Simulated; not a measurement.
# AlFH2O: molecular dynamics

The plan is to follow the molecule's vibrations and see whether its bonds hold. The start is relaxed first. Runs: 100 steps of 1 fs under a Langevin thermostat, set from 3000 K to 750 K by a schedule; 100 steps of 1 fs at constant energy, with velocities drawn for 700 K; 100 steps of 0.25 fs at constant energy, with velocities drawn for 700 K.

All numbers below are computed with an electronic-structure code (RKS PBE0/def2-SVP).

## 1. The structure to begin with

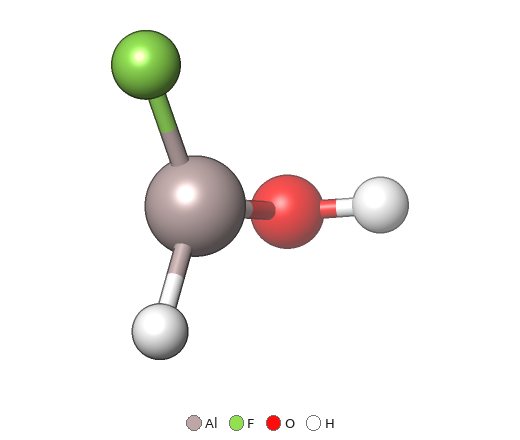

Start, viewed from a free direction; aluminium light grey, fluorine green, oxygen red, hydrogen white.

As a file:

```xyz
5

Al    0.0000    0.0000    0.0000
F     0.0000    0.0000    1.6900
O     1.5415    0.0000   -0.8900
H     1.8414   -0.9519   -1.0449
H    -1.3510    0.0000   -0.7800
```

## 2. Relaxing the start

Contents of input.yaml:

```yaml
crystal:
  periodic: [false, false, false]
  atoms:
    - { symbol: Al, position_ang: [0.0, 0.0, 0.0] }
    - { symbol: F, position_ang: [0.0, 0.0, 1.69] }
    - { symbol: O, position_ang: [1.5415, 0.0, -0.89] }
    - { symbol: H, position_ang: [1.8414, -0.9519, -1.0449] }
    - { symbol: H, position_ang: [-1.351, 0.0, -0.78] }
basis:
  gaussian: { orbitals: def2-SVP }
hamiltonian:
  xc: pbe0
relax:
  f_tol: 0.02
  max_steps: 40
output:
  orbitals: {}
```

Started as:

```
$ dft run input.yaml --threads 1 --pin off --max-ram 2048MiB --backend cpu --events-out ev --progress --plain --runs-dir out
```

Standard output, cut to the lines that bear on the results:

```text
Warning: RAYON_NUM_THREADS=1 ignored (pool sized by the plan → 1); use --threads N
[...]
Functional definition: PBE0
[...]
549 factors; integrals over basis functions are off by at most 4.2e-4 eV
[...]
mean field -11382.41425935 eV, -418.2960087538 hartree, gradient 6.0e-5 eV, S^2 0.000000; 0 other end points of the search recorded, 0 dependent functions left out
[...]
reference -11382.41428642 eV, -418.2960097485 hartree; 16, 16 occupied and 40, 40 virtual orbitals, 549 factors
relax step   1: F+E_penalty+E_count = -11382.41425935 eV  Δ(F+E_penalty+E_count) = +0.000e0 eV  max|allowed force component| = 2.189e0 eV/Å  Δτ_max = 0.0000 Å  (21 SCF iters, accepted)
[...]
relax step   7: F+E_penalty+E_count = -11382.77954833 eV  Δ(F+E_penalty+E_count) = -5.868e-3 eV  max|allowed force component| = 8.414e-2 eV/Å  Δτ_max = 0.0878 Å  (25 SCF iters, accepted)
[...]
relax step   8: F+E_penalty+E_count = -11382.78052440 eV  Δ(F+E_penalty+E_count) = -9.761e-4 eV  max|allowed force component| = 1.391e-2 eV/Å  Δτ_max = 0.0197 Å  (22 SCF iters, accepted)
549 factors; integrals over basis functions are off by at most 5.1e-4 eV
[...]
mean field -11382.78052440 eV, -418.3094687461 hartree, gradient 2.5e-5 eV, S^2 0.000000; 1 other end points of the search recorded, 0 dependent functions left out
[...]
reference -11382.78055061 eV, -418.3094697092 hartree; 16, 16 occupied and 40, 40 virtual orbitals, 549 factors
Total energy: -11382.78055061 eV, -418.3094697092 hartree
Atom 0 at    -0.060942    -0.075820    -0.071296 Å, force    -0.008924     0.002232     0.012560 eV/Å
Atom 1 at     0.117283    -0.075660     1.583014 Å, force    -0.000797     0.000515     0.013909 eV/Å
Atom 2 at     1.269226    -0.416568    -1.055488 Å, force    -0.002250    -0.000386    -0.007428 eV/Å
Atom 3 at     2.160807    -0.622024    -0.771155 Å, force     0.009358    -0.001769    -0.007317 eV/Å
Atom 4 at    -1.454474     0.238172    -0.709976 Å, force     0.002613    -0.000592    -0.011724 eV/Å
Dipole moment:     0.185708    -0.046737    -0.089485 e Å
```

Wall time 12 s (1 thread of Arm Neoverse V1, shared host); peak memory 0.12 GiB.

Relaxation path:

```csv
step,energy from step 1 (eV),largest force component (eV/Å)
1,0.0000,2.1887
2,-0.1194,0.9742
3,-0.1805,0.3233
4,-0.2453,0.8063
5,-0.2664,1.3658
6,-0.3594,0.1007
7,-0.3653,0.0841
8,-0.3663,0.0139
```

Step 1 is the start.

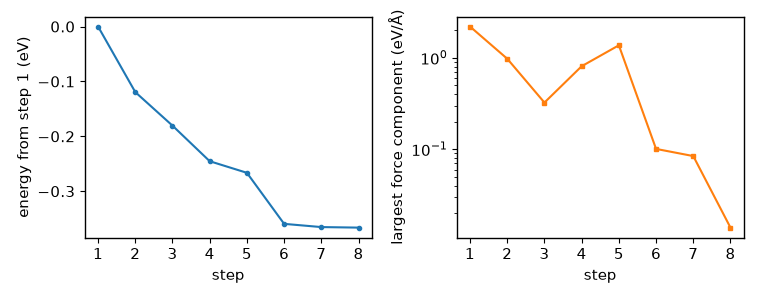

Energy and largest force along the relaxation.

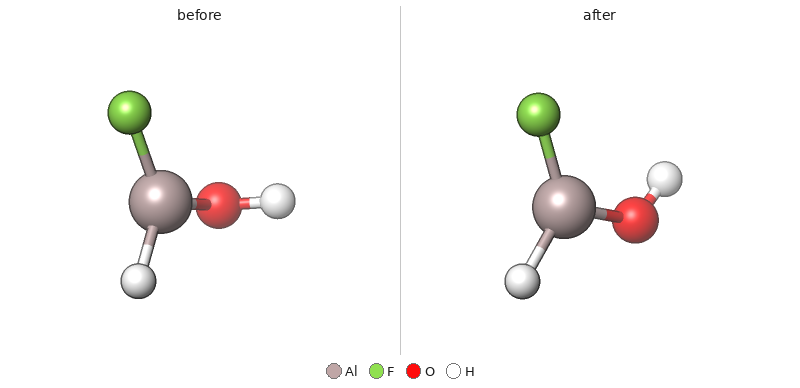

Before and after, at one scale.

After: Bond lengths: Al1–F2 1.664 Å, Al1–O3 1.689 Å, O3–H4 0.958 Å, Al1–H5 1.565 Å. Angles: F2–Al1–O3 119.7°, F2–Al1–H5 120.1°, O3–Al1–H5 120.3°, Al1–O3–H4 127.1°.

## 3. Run 1

100 steps of 1 fs under a Langevin thermostat, set from 3000 K to 750 K by a schedule, from the relaxed start.

Contents of input.yaml:

```yaml
crystal:
  periodic: [false, false, false]
  atoms:
    - { symbol: Al, position_ang: [-0.060942, -0.07582, -0.071296] }
    - { symbol: F, position_ang: [0.117283, -0.07566, 1.583014] }
    - { symbol: O, position_ang: [1.269226, -0.416568, -1.055488] }
    - { symbol: H, position_ang: [2.160807, -0.622024, -0.771155] }
    - { symbol: H, position_ang: [-1.454474, 0.238172, -0.709976] }
basis:
  gaussian: { orbitals: def2-SVP }
hamiltonian:
  xc: pbe0
md:
  timestep: 1.0
  n_steps: 100
  ensemble: nvt_langevin
  temperature: 3000.0
  initial_velocities: maxwell_boltzmann
  seed: 996667
  friction: 0.005
  temperature_schedule:
    - { n_steps: 25, end_temperature: 3000.0 }
    - { n_steps: 75, end_temperature: 750.0 }
```

Started as:

```
$ dft run input.yaml --threads 1 --pin off --max-ram 2048MiB --backend cpu --events-out ev --progress --plain --runs-dir out
```

Standard output, cut to the lines that bear on the results:

```text
Warning: RAYON_NUM_THREADS=1 ignored (pool sized by the plan → 1); use --threads N
[...]
[... 1 set-up line as earlier in the session ...]
[...]
551 factors; integrals over basis functions are off by at most 3.3e-4 eV
[...]
mean field -11382.78052438 eV, -418.3094687454 hartree, gradient 5.1e-5 eV, S^2 0.000000; 0 other end points of the search recorded, 0 dependent functions left out
[...]
reference -11382.78055058 eV, -418.3094697079 hartree; 16, 16 occupied and 40, 40 virtual orbitals, 551 factors
md step     0: t =     0.00 fs  T =  2400.0 K (target 3000.0 K)  F+E_penalty+E_count = -11382.78052438 eV  E_kin = 1.551120 eV  (21 SCF iters)
[...]
md step    12: t =    12.00 fs  T =  1176.6 K (target 3000.0 K)  F+E_penalty+E_count = -11382.10567994 eV  E_kin = 0.760427 eV  (23 SCF iters)
[...]
md step    24: t =    24.00 fs  T =  1254.2 K (target 3000.0 K)  F+E_penalty+E_count = -11382.08288434 eV  E_kin = 0.810613 eV  (23 SCF iters)
[...]
md step    36: t =    36.00 fs  T =  1671.4 K (target 2685.0 K)  F+E_penalty+E_count = -11382.14283533 eV  E_kin = 1.080223 eV  (23 SCF iters)
[...]
md step    48: t =    48.00 fs  T =  1645.8 K (target 2325.0 K)  F+E_penalty+E_count = -11381.64493805 eV  E_kin = 1.063683 eV  (23 SCF iters)
md step    49: t =    49.00 fs  T =  1846.8 K (target 2295.0 K)  F+E_penalty+E_count = -11381.76311525 eV  E_kin = 1.193563 eV  (22 SCF iters)
```

## 4. The log goes on: dynamics from the start

Output, continued, cut to the lines that bear on the results:

```text
md step    50: t =    50.00 fs  T =  1928.3 K (target 2265.0 K)  F+E_penalty+E_count = -11381.86585503 eV  E_kin = 1.246273 eV  (22 SCF iters)
[...]
md step    62: t =    62.00 fs  T =  2418.4 K (target 1905.0 K)  F+E_penalty+E_count = -11382.09670654 eV  E_kin = 1.563040 eV  (23 SCF iters)
[...]
md step    74: t =    74.00 fs  T =  1369.6 K (target 1545.0 K)  F+E_penalty+E_count = -11381.35548567 eV  E_kin = 0.885163 eV  (24 SCF iters)
[...]
md step    86: t =    86.00 fs  T =  2507.9 K (target 1185.0 K)  F+E_penalty+E_count = -11382.09396110 eV  E_kin = 1.620865 eV  (26 SCF iters)
[...]
md step    98: t =    98.00 fs  T =  2340.8 K (target 825.0 K)  F+E_penalty+E_count = -11382.01265404 eV  E_kin = 1.512882 eV  (22 SCF iters)
[...]
md step    99: t =    99.00 fs  T =  2023.6 K (target 795.0 K)  F+E_penalty+E_count = -11381.80675082 eV  E_kin = 1.307878 eV  (23 SCF iters)
[...]
md step   100: t =   100.00 fs  T =  1868.6 K (target 765.0 K)  F+E_penalty+E_count = -11381.69519790 eV  E_kin = 1.207707 eV  (22 SCF iters)
Total energy: -11381.69522515 eV, -418.2695847342 hartree
Atom 0 at    -0.612181    -0.150372     0.395801 Å, force    -3.583787     1.849189    -1.018753 eV/Å
Atom 1 at    -0.105777    -0.459173     1.856369 Å, force     1.115590    -0.604629     3.011423 eV/Å
Atom 2 at     0.166052    -0.573929    -0.967687 Å, force     2.658833    -5.715907    -0.896509 eV/Å
Atom 3 at     0.406774    -1.635216    -0.705397 Å, force    -0.515453     4.337113    -1.597762 eV/Å
Atom 4 at    -2.086102     0.379991     0.051642 Å, force     0.324816     0.134235     0.501602 eV/Å
Dipole moment:     0.069947    -0.199949     0.034975 e Å
```

Wall time 1.9 min (1 thread of Arm Neoverse V1, shared host); peak memory 0.095 GiB.

## 5. The trajectory

One step in 6; energies are changes from step 0:

```csv
time (fs),T (K),potential energy change (meV/atom)
0.0,2400,0.0
6.0,1031,153.0
12.0,1177,135.0
18.0,1144,132.4
24.0,1254,139.5
30.0,1317,160.6
36.0,1671,127.5
42.0,2088,111.0
48.0,1646,227.1
54.0,1846,192.1
60.0,1820,189.4
66.0,2156,174.7
72.0,2020,209.3
78.0,2120,252.3
84.0,2046,226.7
90.0,2278,155.2
96.0,2198,185.9
100.0,1869,217.1
```

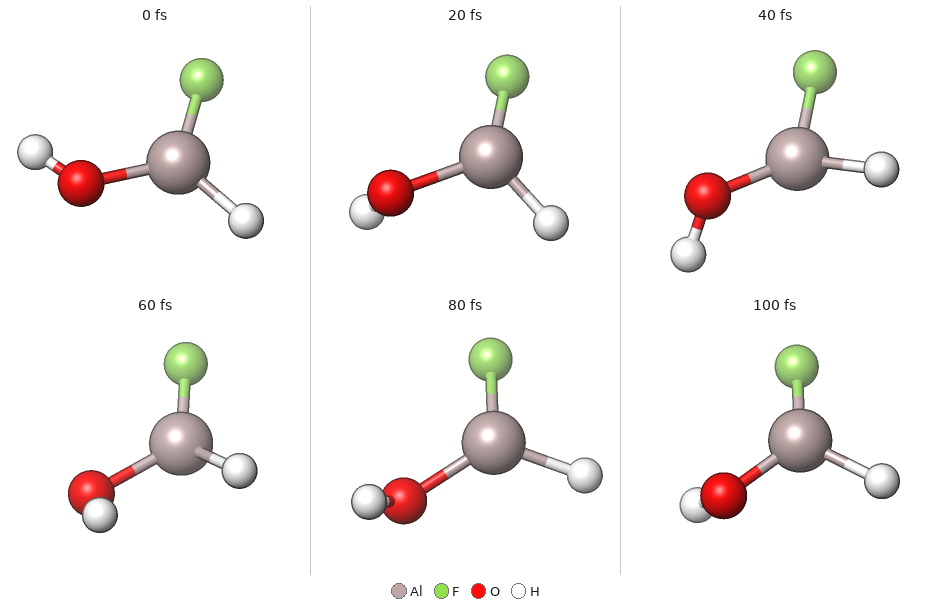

Six frames of the run, seen from a chosen angle. Sticks join atoms within a bonding distance in each frame.

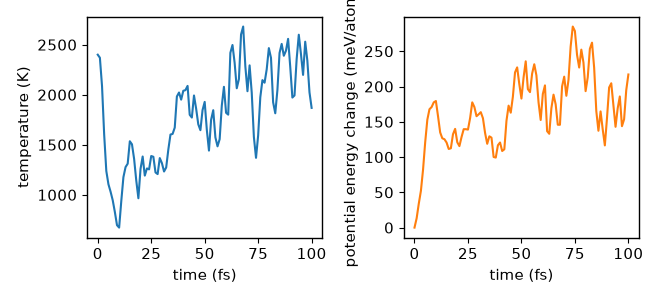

Traces against time; each panel has its own scale.

## 6. Positions and forces

Positions (Å) and forces (eV/Å):

```xyz
5
time_fs=12.0 T=1177 dE=0.6748
Al   -0.023   -0.045   -0.050   -3.697    0.298    0.239
F     0.155   -0.104    1.580    0.088    0.167    0.630
O     1.140   -0.410   -1.114    2.653   -1.204   -1.173
H     1.531   -1.223   -0.756    0.649    0.213   -0.581
H    -1.427   -0.171   -0.885    0.307    0.526    0.884
5
time_fs=25.0 T=1388 dE=0.6947
Al   -0.147   -0.012    0.005    0.488   -1.701   -2.110
F     0.148   -0.128    1.644    0.194    0.283   -0.341
O     1.129   -0.490   -1.272   -1.912    0.168    1.984
H     1.201   -1.454   -1.444   -0.081    0.939    0.230
H    -1.783    0.022   -0.393    1.310    0.311    0.237
5
time_fs=38.0 T=2022 dE=0.4964
Al   -0.207   -0.091    0.015    1.011    0.421    1.602
F     0.089   -0.131    1.715    0.264   -0.453   -1.625
O     0.944   -0.461   -1.219   -0.948   -1.641   -0.644
H     0.838   -1.197   -1.893    0.275    1.590    1.361
H    -1.500    0.742    0.004   -0.603    0.083   -0.695
5
time_fs=50.0 T=1928 dE=0.9147
Al   -0.256   -0.153    0.121   -1.996    2.395    1.862
F     0.092   -0.169    1.711    0.158   -0.626    1.022
O     0.725   -0.438   -1.085    2.786   -2.073   -3.377
H     0.493   -0.534   -2.013    0.269    0.094    0.219
H    -1.070    1.042   -0.427   -1.218    0.210    0.274
5
time_fs=62.0 T=2418 dE=0.6838
Al   -0.388   -0.098    0.229    0.508    1.219   -3.539
F     0.074   -0.260    1.776    0.043   -0.384    1.077
O     0.639   -0.572   -1.166   -0.630   -1.147    3.096
H     0.434    0.122   -1.753   -0.320    1.266   -1.622
H    -1.432    1.056   -0.443    0.399   -0.954    0.988
5
time_fs=75.0 T=1595 dE=1.3933
Al   -0.508    0.003    0.209    0.643   -2.454    2.603
F     0.054   -0.357    1.945   -0.811    0.909   -3.499
O     0.484   -0.696   -1.148   -0.361    5.008   -0.177
H     0.729    0.221   -1.670   -0.675   -3.603    1.522
H    -2.140    0.333    0.309    1.204    0.139   -0.448
5
time_fs=88.0 T=2440 dE=0.6968
Al   -0.545   -0.011    0.329    0.379   -2.342   -1.525
F    -0.060   -0.424    1.844    0.779    0.390    0.698
O     0.284   -0.667   -1.036   -3.860    2.316    3.263
H     0.973   -0.949   -1.534    3.134   -1.099   -2.028
H    -2.090   -0.088    0.369   -0.433    0.736   -0.408
5
time_fs=100.0 T=1869 dE=1.0853
Al   -0.612   -0.150    0.396   -3.584    1.849   -1.019
F    -0.106   -0.459    1.856    1.116   -0.605    3.011
O     0.166   -0.574   -0.968    2.659   -5.716   -0.896
H     0.407   -1.635   -0.705   -0.515    4.337   -1.598
H    -2.086    0.380    0.052    0.325    0.134    0.502
```

On run 1: Under a schedule from 3000 to 750 K over 100 fs, the atoms average 2229 K over the last tenth of the run. Such a rate, of order 10^16 K/s, is far beyond any furnace or quench, and the atoms lag the set-point. No bond forms or breaks.

## 7. Run 2

100 steps of 1 fs at constant energy, with velocities drawn for 700 K, starting from the last frame of an earlier run, with new velocities. H is given a mass of 10 u.

Contents of input.yaml:

```yaml
crystal:
  periodic: [false, false, false]
  atoms:
    - { symbol: Al, position_ang: [-0.612181, -0.150372, 0.395801] }
    - { symbol: F, position_ang: [-0.105777, -0.459173, 1.856369] }
    - { symbol: O, position_ang: [0.166052, -0.573929, -0.967687] }
    - { symbol: H, position_ang: [0.406774, -1.635216, -0.705397] }
    - { symbol: H, position_ang: [-2.086102, 0.379991, 0.051642] }
basis:
  gaussian: { orbitals: def2-SVP }
hamiltonian:
  xc: pbe0
md:
  timestep: 1.0
  n_steps: 100
  ensemble: nve
  temperature: 700.0
  initial_velocities: maxwell_boltzmann
  seed: 425555
  masses: [{ species: H, mass: 10.0 }]
```

Started as:

```
$ dft run input.yaml --threads 1 --pin off --max-ram 2048MiB --backend cpu --events-out ev --progress --plain --runs-dir out
```

Standard output, cut to the lines that bear on the results:

```text
Warning: RAYON_NUM_THREADS=1 ignored (pool sized by the plan → 1); use --threads N
[...]
[... 1 set-up line as earlier in the session ...]
[...]
553 factors; integrals over basis functions are off by at most 4.0e-4 eV
[...]
mean field -11381.69520938 eV, -418.2695841545 hartree, gradient 5.9e-5 eV, S^2 0.000000; 0 other end points of the search recorded, 0 dependent functions left out
[...]
reference -11381.69523665 eV, -418.2695851567 hartree; 16, 16 occupied and 40, 40 virtual orbitals, 553 factors
md step     0: t =     0.00 fs  T =   700.0 K  F+E_penalty+E_count = -11381.69520938 eV  E_kin = 0.271446 eV  conserved = -11381.42376338 eV  (21 SCF iters)
[...]
md step    12: t =    12.00 fs  T =  1100.0 K  F+E_penalty+E_count = -11381.84779948 eV  E_kin = 0.426566 eV  conserved = -11381.42123388 eV  (22 SCF iters)
[...]
md step    24: t =    24.00 fs  T =   373.1 K  F+E_penalty+E_count = -11381.56877233 eV  E_kin = 0.144699 eV  conserved = -11381.42407299 eV  (24 SCF iters)
[...]
md step    36: t =    36.00 fs  T =  1186.0 K  F+E_penalty+E_count = -11381.88426767 eV  E_kin = 0.459919 eV  conserved = -11381.42434870 eV  (22 SCF iters)
[...]
md step    48: t =    48.00 fs  T =  2022.9 K  F+E_penalty+E_count = -11382.21141116 eV  E_kin = 0.784453 eV  conserved = -11381.42695833 eV  (22 SCF iters)
md step    49: t =    49.00 fs  T =  2388.8 K  F+E_penalty+E_count = -11382.35494528 eV  E_kin = 0.926319 eV  conserved = -11381.42862657 eV  (22 SCF iters)
md step    50: t =    50.00 fs  T =  2693.9 K  F+E_penalty+E_count = -11382.47516868 eV  E_kin = 1.044635 eV  conserved = -11381.43053414 eV  (22 SCF iters)
```

## 8. The log goes on: dynamics from the last frame of an earlier run

Output, continued, cut to the lines that bear on the results:

```text
md step    51: t =    51.00 fs  T =  2864.7 K  F+E_penalty+E_count = -11382.54333447 eV  E_kin = 1.110890 eV  conserved = -11381.43244475 eV  (22 SCF iters)
[...]
md step    63: t =    63.00 fs  T =  1969.0 K  F+E_penalty+E_count = -11382.19144647 eV  E_kin = 0.763535 eV  conserved = -11381.42791124 eV  (23 SCF iters)
[...]
md step    75: t =    75.00 fs  T =  2185.0 K  F+E_penalty+E_count = -11382.28040972 eV  E_kin = 0.847315 eV  conserved = -11381.43309476 eV  (24 SCF iters)
[...]
md step    87: t =    87.00 fs  T =  1496.1 K  F+E_penalty+E_count = -11382.00513527 eV  E_kin = 0.580173 eV  conserved = -11381.42496194 eV  (23 SCF iters)
[...]
md step    99: t =    99.00 fs  T =  1320.0 K  F+E_penalty+E_count = -11381.93331059 eV  E_kin = 0.511877 eV  conserved = -11381.42143360 eV  (22 SCF iters)
[...]
md step   100: t =   100.00 fs  T =  1196.8 K  F+E_penalty+E_count = -11381.88428490 eV  E_kin = 0.464094 eV  conserved = -11381.42019073 eV  (22 SCF iters)
Total energy: -11381.88431154 eV, -418.2765335309 hartree
Atom 0 at    -0.722968    -0.244574     0.402930 Å, force     4.035129    -2.697653     0.295896 eV/Å
Atom 1 at    -0.248528    -0.305570     2.072639 Å, force    -0.199978    -0.306145    -1.886841 eV/Å
Atom 2 at     0.053576    -0.996237    -1.025285 Å, force    -7.709849     3.367018     3.682077 eV/Å
Atom 3 at     0.850320    -1.271337    -1.218781 Å, force     6.596526    -2.382190    -1.412666 eV/Å
Atom 4 at    -1.779573     0.654112     0.227064 Å, force    -2.721829     2.018970    -0.678466 eV/Å
Dipole moment:     0.118470    -0.090543    -0.239688 e Å
```

Wall time 1.9 min (1 thread of Arm Neoverse V1, shared host); peak memory 0.098 GiB.

## 9. The trajectory

One step in 4; energies are changes from step 0:

```csv
time (fs),T (K),potential energy change (meV/atom),total energy change (meV/atom)
0.0,700,0.0,0.00
4.0,1265,-44.2,-0.41
8.0,2197,-118.2,-2.06
12.0,1100,-30.5,0.51
16.0,1834,-89.7,-1.75
20.0,819,-9.6,-0.32
24.0,373,25.3,-0.06
28.0,1466,-60.2,-0.76
32.0,1843,-90.5,-1.83
36.0,1186,-37.8,-0.12
40.0,1867,-91.9,-1.40
44.0,1122,-32.7,0.01
48.0,2023,-103.2,-0.64
52.0,2834,-167.5,-1.98
56.0,1338,-48.8,0.66
60.0,2155,-114.5,-1.67
64.0,1755,-82.4,-0.56
68.0,1357,-51.1,-0.18
72.0,2133,-112.1,-0.95
76.0,1826,-88.7,-1.36
80.0,1341,-50.1,-0.42
84.0,2021,-103.7,-1.22
88.0,1434,-57.0,-0.14
92.0,2161,-114.1,-0.75
96.0,2513,-142.5,-1.86
100.0,1197,-37.8,0.71
```

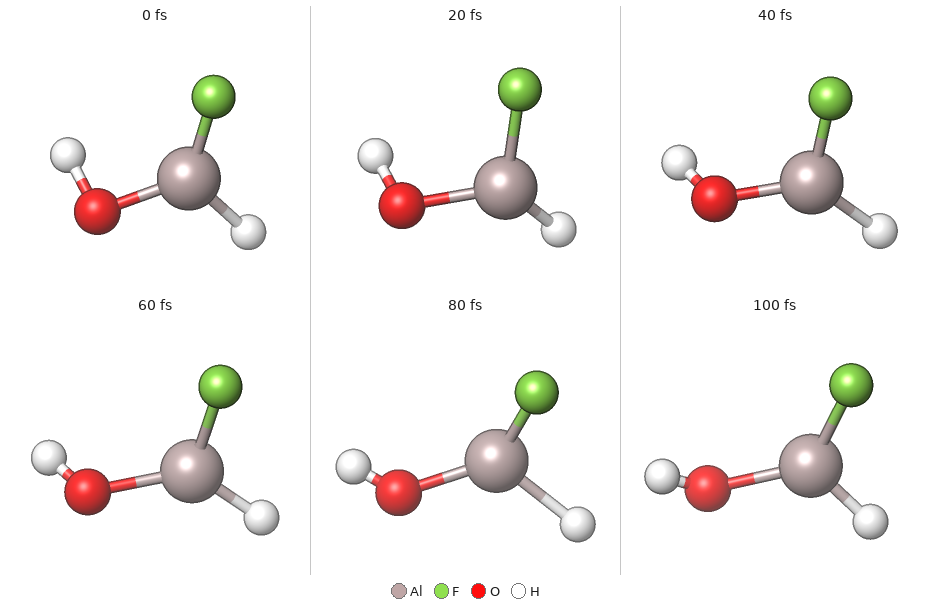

The system at six times, viewed from a chosen angle. Sticks join atoms within a bonding distance in each frame.

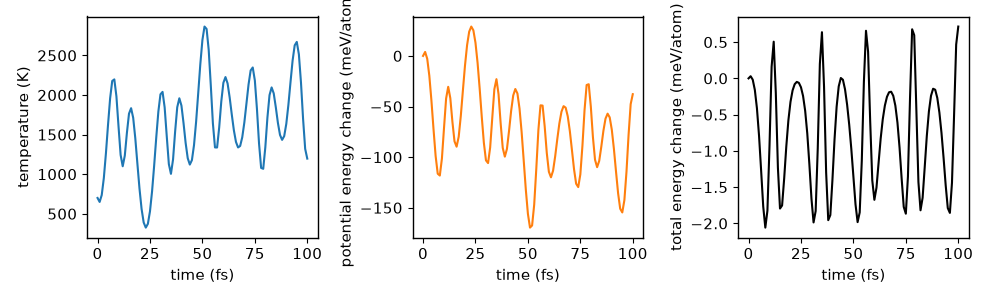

Traces against time; each panel has its own scale.

(Continued in part 2 of 2.)
